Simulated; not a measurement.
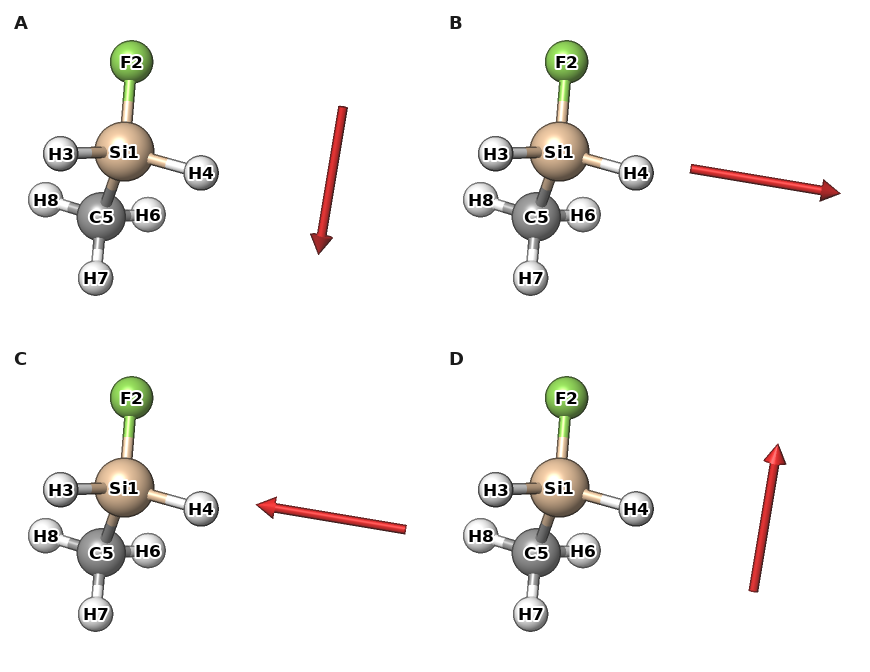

The same molecule four times, each with an arrow. Computed geometry: PBE0-D4/def2-TZVP optimisation. Method: RKS PBE0-D4/def2-TZVP.

Which arrow points along the dipole moment, from the negative to the positive end?

Answer. A. The dipole moment is 1.74 D; it points from the side of F2 to the side of H7 (the outermost atoms at the two ends).

Timing: the PBE0-D4/def2-TZVP vibrational analysis behind this (8 atoms in its input) took 26 s of wall time on 4 threads of Arm Neoverse V2. The host was shared, so the time is rough. The program was a development build.
